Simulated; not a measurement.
# What SiCl3 (built on the sites of a database entry of SnI3) distorts into

Aim: this structure of SiCl3 (built on the sites of a database entry of SnI3) is to be tested for unstable modes, and one is followed downhill.

Calculated with an electronic-structure code; DFT PBE, scalar-relativistic, plane waves, norm-conserving pseudopotentials.

The structure was built from a prototype and need not be the compound's stable phase.

**1. Starting point**

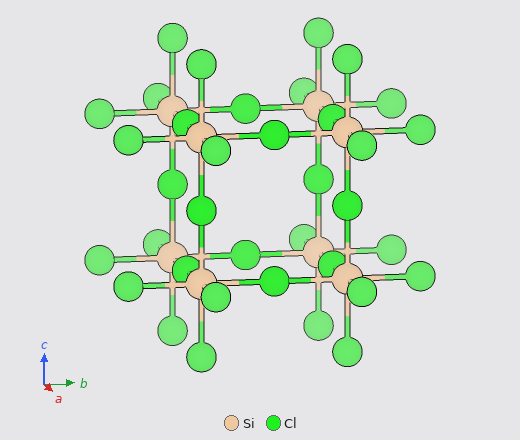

Start, viewed slightly off an axis; silicon light orange, chlorine green. Some periodic images of atoms are drawn too.

**2. Response at finite wavevector**

The cell comes from relaxations at this level that are not shown. Stability and thermal properties need the whole zone. Linear response on a 2×2×2 q mesh gives force constants as far as a supercell of that size would.

Contents of input.yaml:

```yaml
crystal:
  lattice:
    - [4.7349396865, 0.0, 0.0]
    - [0.0, 4.7349396865, 0.0]
    - [0.0, 0.0, 4.7349396865]
  atoms:
    - { symbol: Si, position: [0.0, 0.0, 0.0] }
    - { symbol: Cl, position: [0.5, 0.0, 0.0] }
    - { symbol: Cl, position: [0.0, 0.0, 0.5] }
    - { symbol: Cl, position: [0.0, 0.5, 0.0] }
kpoints:
  mp_grid: { grid: [10, 10, 10] }
hamiltonian:
  xc: pbe
  pseudopotentials: { kind: nc }
scf:
  occupations: { method: methfessel_paxton, width: 0.2 }
output:
  eigenvalues: true
phonons:
  method: dfpt
  qmesh: [2, 2, 2]
  temperatures: { t_max: 1000, t_step: 50 }
  qpath:
    path:
      - [[0.0, 0.0, 0.0], [0.0, 0.5, 0.0], [0.5, 0.5, 0.0], [0.0, 0.0, 0.0], [0.5, 0.5, 0.5], [0.0, 0.5, 0.0]]
      - [[0.5, 0.5, 0.5], [0.5, 0.5, 0.0]]
    npoints: 10
```

Started as:

```console
> dft run input.yaml --threads 4 --pin off --max-ram 14336MiB --backend cpu --events-out ev --progress --plain --runs-dir out
```

Numbers of over 12 decimals in the logs are rounded to 6 here.

The log of the run:

```text
Engine: dft, aarch64-unknown-linux-gnu
Pseudopotentials: kind: nc
Pseudopotential: Si, nc, valence charge 4, recommended cutoff 489.804952 eV (normal), Si.nc.paw
Pseudopotential: Cl, nc, valence charge 7, recommended cutoff 789.130201 eV (normal), Cl.nc.paw (PseudoDojo's, or run here from an input of PseudoDojo's: the run reads no file of this project's for it)
Functional definition: PBE
  parameter kappa = 0.804
  parameter beta = 0.066725
  exchange = pbe_x(kappa = kappa, mu = beta*pi^2/3)
  correlation = pbe_c(beta = beta)
Crystal: 4 atoms, lattice volume = 106.156 Å³
Basis set: ecut = 789.130201 eV, 5377 PW (Γ), exchange–correlation on 90×90×90 points (8 copies of the dense FFT grid, shifted against one another)
Bands: 17, of which v1, the nominal top of the filled ones, is band 13 counted from 1 (12 counted from 0)
Symmetry: 48 space group operations
k-points: 56 of 1000
Non-local potential: Si, projectors of the file, l = 0: 2, l = 1: 2, l = 2: 2
Non-local potential: Cl, projectors of the file, l = 0: 2, l = 1: 2, l = 2: 2
Initial density: superposition of atomic densities (chi_scale 0.1, normalization cell, long waves kept (reshape's long-wave potential 0.02 eV rms))
Initial wavefunctions: pseudopotential atomic-orbital guess
Functional: x = pbe(κ = 0.804, μ = 0.219515), c = pbe(β = 0.066725)
SCF iter   1: F=—  HF=-1456.343293 eV  |F-HF|=—  |Δ(HF+E_count)|=         —  Δρ=2.07e-2  dr2=4.44e-1  ethr=3.10e-3  ⟨swp⟩=8.9  Hψ=6651  notcnv=0
preconditioner: auto → Resta (q_TF=auto, 2.144 Å⁻¹)  ε∞=3.4  [insulator: Δε(μ)=0.179 eV  Ē_g=11.630 eV  σ=0.200 eV  W_gap=0.52  n_scr=18 (ndim 8)  ℏωp=18.0 eV  f_vac=0.143  D(μ)=0.53/eV (n_scr^D=0)  ε∞_Penn≈3.4]
SCF iter   2: F=—  HF=-1456.248477 eV  |F-HF|=—  |Δ(HF+E_count)|=   9.48e-2  S|Δr|=    0.00e0  Δρ=1.01e-2  dr2=6.69e-2  ethr=1.77e-3  ⟨swp⟩=2.8  Hψ=1855  notcnv=0
preconditioner: auto → none  [metal: Δε(μ)=0.064 eV  Ē_g=11.456 eV  σ=0.200 eV  W_gap=0.27  n_scr=18 (ndim 8)  ℏωp=18.0 eV  f_vac=0.152  D(μ)=0.55/eV (n_scr^D=0)]
SCF iter   3: F=—  HF=-1456.247313 eV  |F-HF|=—  |Δ(HF+E_count)|=   1.16e-3  S|Δr|=    0.00e0  Δρ=2.00e-3  dr2=3.42e-3  ethr=2.67e-4  ⟨swp⟩=2.5  Hψ=1586  notcnv=0
SCF iter   4: F=—  HF=-1456.247741 eV  |F-HF|=—  |Δ(HF+E_count)|=   4.27e-4  S|Δr|=    0.00e0  Δρ=2.54e-4  dr2=4.06e-5  ethr=1.37e-5  ⟨swp⟩=2.1  Hψ=1541  notcnv=0
SCF iter   5: F=—  HF=-1456.247792 eV  |F-HF|=—  |Δ(HF+E_count)|=   5.14e-5  S|Δr|=    0.00e0  Δρ=6.77e-5  dr2=2.50e-6  ethr=1.62e-7  ⟨swp⟩=2.4  Hψ=1642  notcnv=0
SCF iter   6: F=—  HF=-1456.247772 eV  |F-HF|=—  |Δ(HF+E_count)|=   2.05e-5  S|Δr|=    0.00e0  Δρ=3.06e-6  dr2=7.80e-9  ethr=9.99e-9  ⟨swp⟩=2.2  Hψ=1529  notcnv=0  defer=10
SCF iter   7: F=—  HF=-1456.247772 eV  |F-HF|=—  |Δ(HF+E_count)|=   7.40e-9  S|Δr|=    0.00e0  Δρ=8.32e-7  dr2=7.69e-10  ethr=3.12e-11  ⟨swp⟩=2.6  Hψ=1692  notcnv=0  defer=11
SCF iter   8: F=—  HF=-1456.247772 eV  |F-HF|=—  |Δ(HF+E_count)|=  7.28e-11  S|Δr|=    0.00e0  Δρ=8.68e-8  dr2=1.14e-11  ethr=3.08e-12  ⟨swp⟩=2.4  Hψ=1640  notcnv=0  defer=11
SCF iter   9: F=-1456.247772 eV  HF=-1456.247772 eV  |F-HF|=2.27e-13  |Δ(HF+E_count)|=  4.55e-13  S|Δr|=    0.00e0  Δρ=1.73e-8  dr2=4.22e-13  ethr=1.00e-12  ⟨swp⟩=10.4  Hψ=6122  notcnv=0
SCF 1 converged in 9 iterations: F = -1456.247772 eV  dr2 = 4.22e-13
phonons: the bands overlap, so this run is a metal and interpolates without the dipole-dipole term. If the crystal is really an insulator or semiconductor, its LO-TO splitting is missing
NSCF: frozen V_eff on 56 k-points
WARN: eigensolver did not converge in 4 slots of this pass, the one above among them; of largest residual over every band (k=25): 1 band(s) unlocked (lowest unlocked band 16, counted from 0; max residual 5.93e-2 eV among the unlocked bands, 5.93e-2 eV over every band); of lowest unlocked band (k=5): band 16
NSCF: frozen V_eff on 216 k-points
DFPT response loops at q = (0, 0, 0) (fractional): preconditioner auto → none (partly filled bands, converged f_vac=0.166); β = 0.50; Broyden in place of MSR1
NSCF: frozen V_eff on 432 k-points
DFPT response loops at q = (0, 0, -0.5) (fractional): mixed as the last ones told, above
NSCF: frozen V_eff on 432 k-points
DFPT response loops at q = (0, -0.5, -0.5) (fractional): mixed as the last ones told, above
NSCF: frozen V_eff on 432 k-points
DFPT response loops at q = (-0.5, -0.5, -0.5) (fractional): mixed as the last ones told, above
SCF converged after 9 iterations
Stability not checked: this state was not tested for a lower state beside it, because cold or Methfessel-Paxton smearing, or corrected tetrahedra, fill the levels in a way that the test cannot read (fill_not_monotonic; see scf.lower_state_search)
Free energy (F): -1456.247772 eV
Harris-Foulkes:  -1456.247772 eV  (|F-HF|=2.27e-13)
Internal energy: -1456.251098 eV  (E = F + TS)
E sigma→0 (E₀):  -1456.248603 eV
Entropy (-TS):   0.003326 eV (0.832 meV/atom)
Fermi energy:    2.208242 eV
--- Per-component energies (eV) ---
  E_band       = -104.240890
  E_kinetic    = 495.764640
  E_local      = -1078.907841  (includes V_loc(G=0)·N_el)
  E_nonlocal   = 201.003228
  E_hartree    = 321.116497
  E_xc         = -407.071758
  E_vxc        = -364.333912  (∫ρ·V_xc dr)
  E_ewald      = -988.155865
  E_smearing   = 0.003326  (= −TS)
  E_closure    = -0.000000  (closes the sum)
  Σ components = -1456.247772   (vs F -1456.247772, Δ=0.00e0)
--- Band table (eV; the first three rows and the last of 56) ---
  k-point 0: bands = [... 9 lower, 0.1529, 0.2364, 0.2364, 0.2364, 7.6351, 8.3154, 8.3154, 8.3154]
  k-point 1: bands = [... 9 lower, 0.1330, 0.2171, 0.2171, 0.2708, 7.7575, 8.3358, 8.4505, 8.4505]
  k-point 2: bands = [... 9 lower, 0.0815, 0.2083, 0.2083, 0.4568, 8.0896, 8.3908, 8.6582, 8.8154]
  k-point 55: bands = [... 9 lower, 1.0673, 1.0673, 1.0673, 4.1168, 4.1168, 4.1168, 6.3148, 8.3704]
--- Phonons (Γ-DFPT): 3 representative perturbations + reference (Σ response iterations 7) ---
  ASR residual: 4.292e-5 → 0.000e0 eV/Å²; symmetrization residual: 1.095e-6 eV/Å²
  ASR residual per site (eV/Å²): 4.29e-5 2.37e-5 2.37e-5 2.37e-5
  Γ frequencies (cm⁻¹): -258.25 -258.25 -258.25 0.00 0.00 0.00 89.29 89.29 89.29 188.42 188.42 188.42
--- Phonons (arbitrary-q DFPT): 4 irreducible q on the 2×2×2 mesh ---
  q = [0.0000, 0.0000, 0.0000] (star 1, of the zone-centre solve; hermiticity 4.31e-7, symmetrization 1.07e-14): -258.25 -258.25 -258.25 -0.00 0.00 0.00 89.29 89.29 89.29 188.42 188.42 188.42
  q = [0.0000, 0.0000, -0.5000] (star 3, 7 solved perturbations in 1332 linear systems a pass and spin channel, the states on 216 of 1000 k-point pairs; hermiticity 3.23e-7, symmetrization 4.34e-14, the responses' own estimated error 7.6e-5 eV/Å²): -252.59 -252.59 63.09 63.69 63.69 101.89 101.89 111.54 127.77 176.81 176.81 300.35
  q = [0.0000, -0.5000, -0.5000] (star 3, 7 solved perturbations in 1332 linear systems a pass and spin channel, the states on 216 of 1000 k-point pairs; hermiticity 1.62e-7, symmetrization 3.53e-14, the responses' own estimated error 7.7e-5 eV/Å²): -247.34 -48.08 43.00 96.87 96.87 100.74 100.74 137.36 141.68 162.34 318.69 318.69
  q = [-0.5000, -0.5000, -0.5000] (star 1, 3 solved perturbations in 468 linear systems a pass and spin channel, the states on 216 of 1000 k-point pairs; hermiticity 2.18e-13, symmetrization 1.05e-13, the responses' own estimated error 7.3e-5 eV/Å²): -241.28 -49.66 -49.66 -49.66 123.23 123.23 130.72 130.72 130.72 327.34 327.34 327.34
  sum rule: each row above includes the acoustic sum rule's correction from the zone centre's row sums; it moved no ω² by more than (0.64 cm⁻¹)²
  mesh force constants: q→R imaginary residual 8.37e-47; ASR residual 4.292e-5 → 0.000e0 eV/Å²; symmetrization residual 7.994e-15 eV/Å²
  interpolated dispersion: 62 rows × 12 modes
  density of states and harmonic sums: on the 14×14×14 q-mesh, interpolated from the force constants of a 2×2×2 supercell (no non-analytic term)
  largest difference from the sums on the solved wave vectors: F 4.73e-2 eV, S 4.92e-5 and C_V 1.10e-5 eV/K
  zero-point energy: 0.080869 eV/cell   skipped modes (ω ≤ 0): 336, of them read as no rigid motion or as one in doubt: 333 (2.722e0 modes/cell left out, lowest -258.25 cm⁻¹)   left out of the sums: 2.27e-1 of the cell's modes: C_V's classical limit lies that fraction below 3 k_B per atom; for a crystal, a wire or a layer, F and S can be off by more, and a phonons.interpolated_qmesh denser along its periods is the remedy for the sampling
```

It took 4.6 min on 4 threads of Arm Neoverse V1, shared host; peak memory 2.2 GiB.

Reading the cycles: dr2 is the Hartree energy of the density residual (eV), the measure of convergence; HF is the Harris–Foulkes estimate of the energy, which meets the free energy F at convergence.

Numbers from this step:

```
volume per atom                                         : 26.54 Å³
gap on the k-mesh                                       : 0 eV
sum-rule residual before enforcement                    : 4.29e-5 eV/Å²
lowest frequency on the path                            : -258.2 cm⁻¹
point group                                             : m-3m
highest frequency on the path or at a solved wavevector : 327.3 cm⁻¹
highest optical mode at the zone centre (no LO-TO term) : 188.4 cm⁻¹
lowest optical zone-centre mode                         : -258.2 cm⁻¹
lowest mode on the q mesh (acoustic modes at Γ apart)   : -258.2 cm⁻¹
```

Frequencies (cm⁻¹) solved at each irreducible wavevector; negative means imaginary. Frequencies by wavevector, by row:

| q in reciprocal lattice units | star | mode 1 | mode 2 | mode 3 | mode 4 | mode 10 | mode 11 | mode 12 |
| --- | --- | --- | --- | --- | --- | --- | --- | --- |
| 0 0 0 | 1 | -258.2 | -258.2 | -258.2 | 0 | 188.4 | 188.4 | 188.4 |
| 0 0 -0.5 | 3 | -252.6 | -252.6 | 63.1 | 63.7 | 176.8 | 176.8 | 300.4 |
| 0 -0.5 -0.5 | 3 | -247.3 | -48.1 | 43 | 96.9 | 162.3 | 318.7 | 318.7 |
| -0.5 -0.5 -0.5 | 1 | -241.3 | -49.7 | -49.7 | -49.7 | 327.3 | 327.3 | 327.3 |

Interpolated from a 2×2×2 q mesh. Phonon branches along the path, in cm⁻¹:

| point | branch 1 | branch 2 | branch 3 | branch 4 | branch 9 | branch 10 | branch 11 | branch 12 |
| --- | --- | --- | --- | --- | --- | --- | --- | --- |
| Γ | -258 | -258 | -258 | 0 | 89 | 188 | 188 | 188 |
| X | -253 | -253 | 63 | 64 | 128 | 177 | 177 | 300 |
| M | -247 | -48 | 43 | 97 | 142 | 162 | 319 | 319 |
| Γ | -258 | -258 | -258 | 0 | 89 | 188 | 188 | 188 |
| R | -241 | -50 | -50 | -50 | 131 | 327 | 327 | 327 |
| X | -253 | -253 | 63 | 64 | 128 | 177 | 177 | 300 |
| jump to R | -241 | -50 | -50 | -50 | 131 | 327 | 327 | 327 |
| M | -247 | -48 | 43 | 97 | 142 | 162 | 319 | 319 |

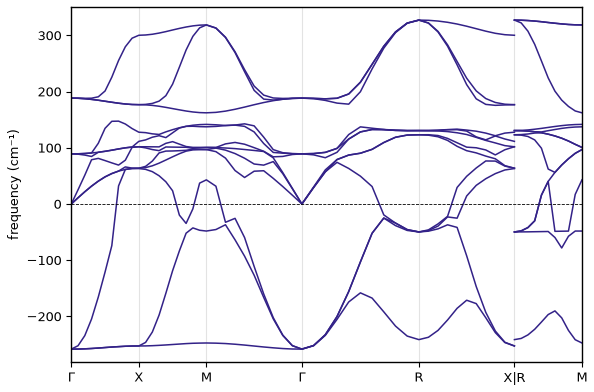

Phonon branches along the path.

Symmetry leaves 4 wavevectors to solve. The lowest mode among them, the acoustic zeros apart, lies at Γ and is imaginary, 258.2i cm⁻¹, so the energy falls along it.

**3. The mode frozen in, largest atomic shift 0 Å**

The mode followed lies at Γ with frequency 258.2i cm⁻¹ and is 3-fold degenerate, the softest among the wavevectors solved. At small amplitude the distorted cell has space group no. 38 by a symmetry search on the positions. The undistorted cell that holds it gives the zero of energy on the same k mesh.

input.yaml, the sections that differ from step 2:

```yaml
output:
  forces: true
  stress: true
  eigenvalues: true
# crystal, kpoints, hamiltonian, scf: as in step 2
# phonons: removed
```

The log of the run:

```text
[...]
Crystal: 4 atoms, lattice volume = 106.156 Å³
Basis set: ecut = 789.130201 eV, 5377 PW (Γ), exchange–correlation on 90×90×90 points (8 copies of the dense FFT grid, shifted against one another)
Bands: 17, of which v1, the nominal top of the filled ones, is band 13 counted from 1 (12 counted from 0)
Symmetry: 48 space group operations
[...]
k-points: 56 of 1000
[...]
P = ⅓ Tr σ = 0.0067 GPa (0.067 kbar)
--- Band table (eV; the first three rows and the last of 56) ---
  k-point 0: bands = [... 9 lower, 0.1529, 0.2364, 0.2364, 0.2364, 7.6351, 8.3154, 8.3154, 8.3154]
  k-point 1: bands = [... 9 lower, 0.1330, 0.2171, 0.2171, 0.2708, 7.7574, 8.3358, 8.4505, 8.4505]
  k-point 2: bands = [... 9 lower, 0.0815, 0.2083, 0.2083, 0.4568, 8.0896, 8.3908, 8.6583, 8.8155]
  k-point 55: bands = [... 9 lower, 1.0673, 1.0673, 1.0673, 4.1169, 4.1169, 4.1169, 6.3149, 8.3704]
[key lines of the parts left out:]
SCF converged after 6 iterations
Free energy (F): -1456.247772 eV
Fermi energy:    2.208295 eV
```

It took 3.3 s on 4 threads; peak memory 0.54 GiB; 13 s of CPU time.

This run has no spin polarisation although its electron count is odd.

Numbers from this step:

| Property | Result |
| --- | --- |
| pressure | 0.006681 GPa |
| energy from the undistorted cell | 0 meV/atom |

**4. The mode frozen in, largest atomic shift 0.32 Å**

The atoms are moved along the unstable eigenvector, the largest shift by 0.32 Å, with the cell fixed.

input.yaml, the sections that differ from step 3:

```yaml
crystal:
  lattice:
    - [4.7349396865, 0.0, 0.0]
    - [0.0, 4.7349396865, 0.0]
    - [0.0, 0.0, 4.7349396865]
  atoms:
    - { symbol: Si, position: [0.0, -0.0477881842, -0.0477881842] }
    - { symbol: Cl, position: [0.5, 0.0084192346, 0.0084192346] }
    - { symbol: Cl, position: [0.0, 0.0084192346, 0.521021366] }
    - { symbol: Cl, position: [0.0, 0.521021366, 0.0084192346] }
# kpoints, hamiltonian, scf, output: as in step 3
```

The log of the run:

```text
[...]
Crystal: 4 atoms, lattice volume = 106.156 Å³
Basis set: ecut = 789.130201 eV, 5377 PW (Γ), exchange–correlation on 90×90×90 points (8 copies of the dense FFT grid, shifted against one another)
Bands: 17, of which v1, the nominal top of the filled ones, is band 13 counted from 1 (12 counted from 0)
Symmetry: 4 space group operations
[...]
P = ⅓ Tr σ = 3.6309 GPa (36.309 kbar)
--- Band table (eV; the first three rows and the last of 186) ---
  k-point 0: bands = [... 9 lower, -0.0354, 0.1339, 0.2841, 0.2965, 7.4612, 7.7111, 7.9289, 8.6189]
  k-point 1: bands = [... 9 lower, 0.0036, 0.1062, 0.2694, 0.3709, 7.5827, 7.7740, 8.0462, 8.7068]
  k-point 2: bands = [... 9 lower, 0.0107, 0.0652, 0.2646, 0.6554, 7.9131, 7.9154, 8.3273, 8.9794]
  k-point 185: bands = [... 9 lower, 0.7829, 1.0017, 1.0455, 4.6338, 4.8440, 5.2939, 6.7035, 8.1915]
[key lines of the parts left out:]
SCF converged after 9 iterations
Free energy (F): -1456.459534 eV
Fermi energy:    2.558581 eV
```

Elapsed: 18 s, on 4 threads; peak memory 0.81 GiB; 73 s of CPU time.

This step gave:

| Quantity | Value |
| --- | --- |
| pressure | 3.631 GPa |
| energy from the undistorted cell | -52.77 meV/atom |

The energy, extrapolated to zero smearing, is -52.77 meV/atom against the undistorted cell.

The run ends at a pressure of 3.63 GPa, with forces up to 0.60 eV/Å.

**5. Energy along the mode, all amplitudes (two of the runs are shown above)**

An imaginary frequency means negative curvature, so the energy should fall and then rise again as anharmonic terms take over.

Numbers from this step:

```yaml
depth_at_the_lowest_point_sampled: 52.77 meV/atom
largest_atomic_shift_at_that_point: 0.32 Å
```

Table of energy from the parent by largest atomic shift:

| largest atomic shift (Å) | energy from the parent (meV/atom) |
| --- | --- |
| 0.000 | 0 |
| 0.040 | -1.80 |
| 0.080 | -7.01 |
| 0.140 | -19.8 |
| 0.220 | -40.3 |
| 0.320 | -52.8 |
| 0.450 | 2.53 |
| 0.600 | 253 |

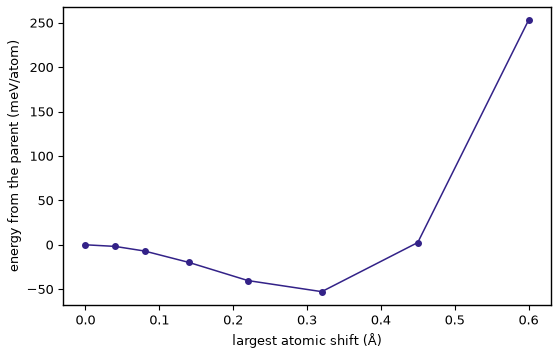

Energy from the parent against largest atomic shift.

Displacement at unit largest shift by atom:

| atom | x (Å) | y (Å) | z (Å) | size |
| --- | --- | --- | --- | --- |
| Si1 | 0.000 | -0.707 | -0.707 | 1.000 |
| Cl2 | 0.000 | 0.125 | 0.125 | 0.177 |
| Cl3 | 0.000 | 0.125 | 0.311 | 0.335 |
| Cl4 | 0.000 | 0.311 | 0.125 | 0.335 |

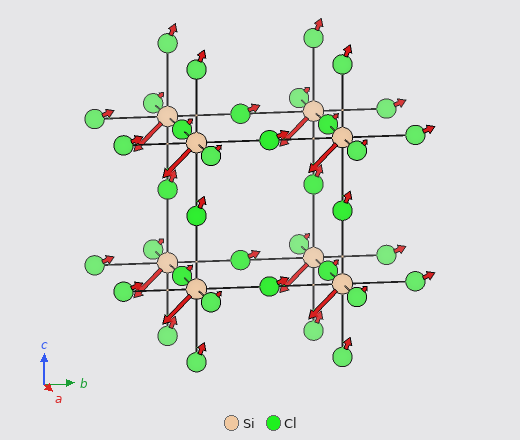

Displacement at unit largest shift as arrows, the longest 1.000 Å. Some periodic images of atoms are drawn too.

The lowest of the steps tried is at 0.32 Å, 52.8 meV/atom below the parent; the bottom of the well need not coincide with a step.

[end of part 1 of 3]

[Logs are printed without paths, hosts, clocks, repeated set-up lines and the standing remarks that a program may print on its own settings, such as how far it seeks lower states.]

[Hosts, paths, dates, database ids (printed as entryN), source tags and the programs' standing remarks are cut or masked in the printed files.]
